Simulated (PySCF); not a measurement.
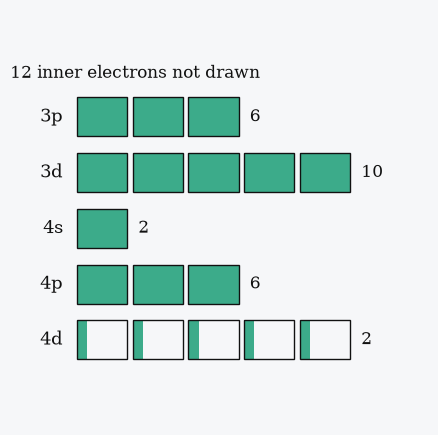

*The outer shells of the nominal configuration: a box for each of the 2l + 1 orbitals, shaded by the share of the shell that is filled, with the electron count at the right.*

# Run report: Zr²⁺, atomic calculation

Zr²⁺, configuration 1s2 2s2 2p6 3s2 3p6 3d10 4s2 4p6 4d2, multiplicity 3. Computed at this level: unrestricted HF, jorge-DZP-DKH, spin-free X2C-1e, Gaussian nucleus (PySCF).

**Input**
```python
from pyscf import gto, scf, dft, mp, cc
import basis_set_exchange as bse
mol = gto.M(atom="Zr 0 0 0", charge=2, spin=2, symmetry="D2h",
            basis=gto.basis.parse(bse.get_basis("jorge-DZP-DKH", elements=["Zr"], fmt="nwchem", header=False)),
            nucmod="G")
mf = scf.UHF(mol).sfx2c1e()
mf.irrep_nelec = {'Ag': (7, 6), 'B1g': (2, 1), 'B2g': (1, 1), 'B3g': (1, 1), 'B1u': (3, 3), 'B2u': (3, 3), 'B3u': (3, 3)}
mf.kernel()
```

The script is an equivalent of what the driver set up; the driver started from orbitals of its own, so the log can be shorter than this script's would be, and it computed the properties (radii, ⟨L²⟩, response) afterwards. It held the occupations shell by shell, which the script's counts by irreducible representation don't always enforce.

Hardware: 1 thread of Arm Neoverse N1, 77 GiB of memory available, shared host.

Launched within a batch (the task file carries these settings):
```bash
OMP_NUM_THREADS=1 python <driver script> TASK.json OUT
```

**The program's output (extracts)**
```
damping factor = 0
level_shift factor = 0
DIIS = <class 'pyscf.scf.diis.CDIIS'>
diis_start_cycle = 1
diis_space = 10
diis_damp = 0
SCF conv_tol = 1e-09
SCF conv_tol_grad = None
number electrons alpha = 20  beta = 18
cycle= 1 E= -3595.22389333193  delta_E= -0.00376  |g|= 0.0157  |ddm|= 0.0668
cycle= 2 E= -3595.22400908688  delta_E= -0.000116  |g|= 0.00281  |ddm|= 0.0118
cycle= 3 E= -3595.22401303304  delta_E= -3.95e-06  |g|= 0.000134  |ddm|= 0.00265
cycle= 4 E= -3595.22401304335  delta_E= -1.03e-08  |g|= 3.65e-05  |ddm|= 0.000157
cycle= 5 E= -3595.22401304417  delta_E= -8.19e-10  |g|= 2.23e-06  |ddm|= 6.58e-05
converged SCF energy = -3595.22401304417  <S^2> = 2.0035911  2S+1 = 3.0023931
```

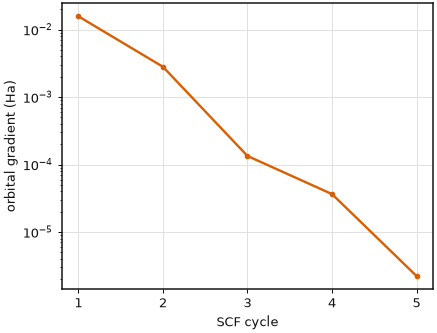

*Convergence: orbital gradient against the SCF cycle.*

The residual falls at every step. It goes from 0.016 to 2.2×10⁻⁶ in 5 steps.

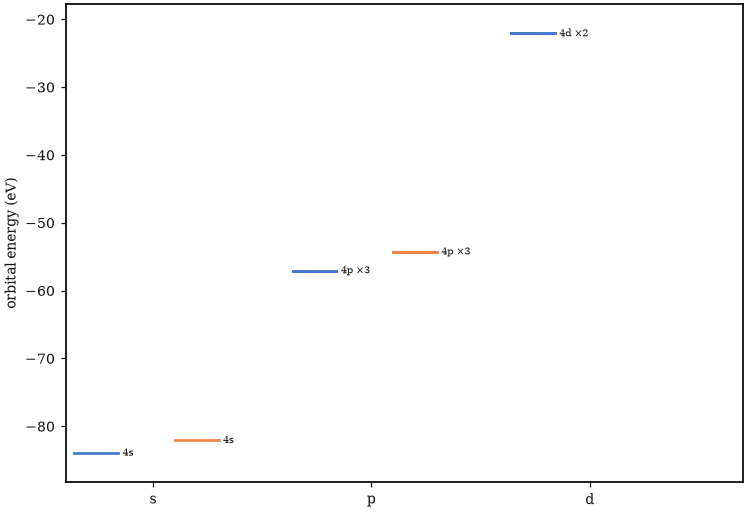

*Orbital energies of the mean field, from the top down to −83.9 eV, by angular momentum, α spin at the left of each column and β at the right; ×n counts the orbitals under one label.*

The highest filled orbital is 4d α at −22.1 eV, the lowest empty one s α at −12.1 eV.

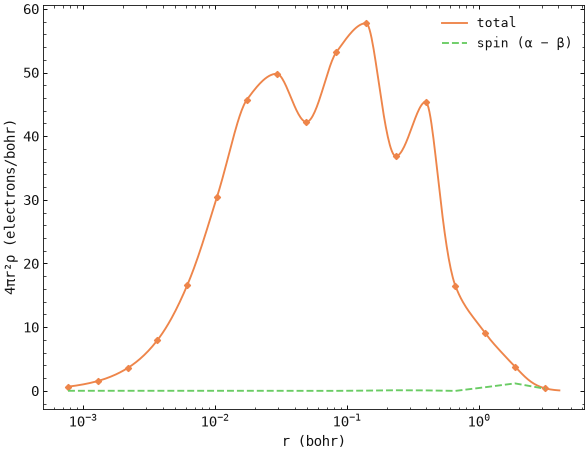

*Spherically averaged radial density 4πr²ρ of the mean field and its spin part; markers are the stored points, which are sparse, and the line is a monotone interpolation between them.*

The largest stored value is 57.7 electrons/bohr at r = 0.14 bohr. Root-mean-square radii of the shells: 3s 0.488, 3d 0.495, 3p 0.496, 4s 1.30, 4p 1.46, 4d 2.22 bohr.

**Key numbers**

- outcome: converged
- total energy: −3595.2240 hartree
- ⟨S²⟩: 2.004
- ⟨L²⟩: 12.04
- SCF iterations: 5

**Notes**

Radii and densities are those of the two-component orbitals, without the picture-change correction, so the innermost s shells come out slightly too small (about 1 % for 1s near Z = 40, more for heavier atoms).

Run time: the PySCF run behind this needed 0.34 s on one thread of Arm Neoverse N1. The machine was shared with other jobs. Work shared with other runs, such as the integrals, isn't counted.
